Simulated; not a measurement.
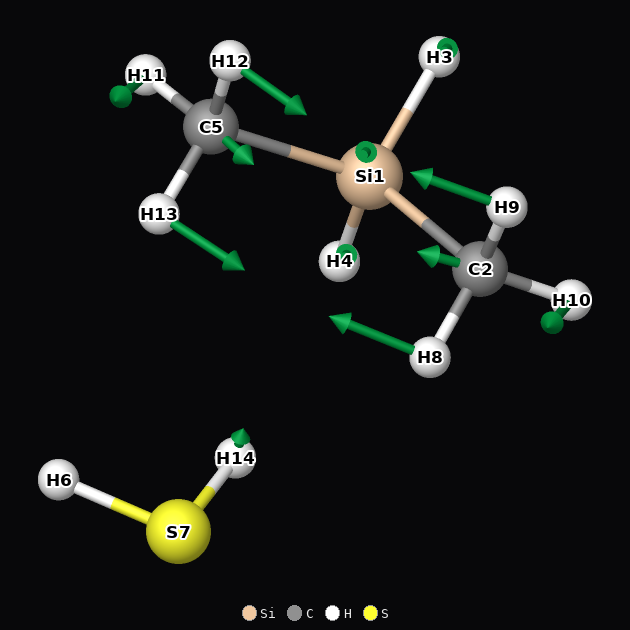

The arrows show one normal mode. Harmonic vibrations computed with RKS PBE0-D4/def2-TZVP at a stationary point of the same level.

### Estimate its harmonic wavenumber.

208 cm⁻¹; it is mode 9 of 36 counted from the lowest.

The PBE0-D4/def2-TZVP vibrational analysis behind this (14 atoms in its input) took 82 s of wall time on 8 threads of Arm Neoverse V2. The host was shared, so the time is rough. The program was a development build.
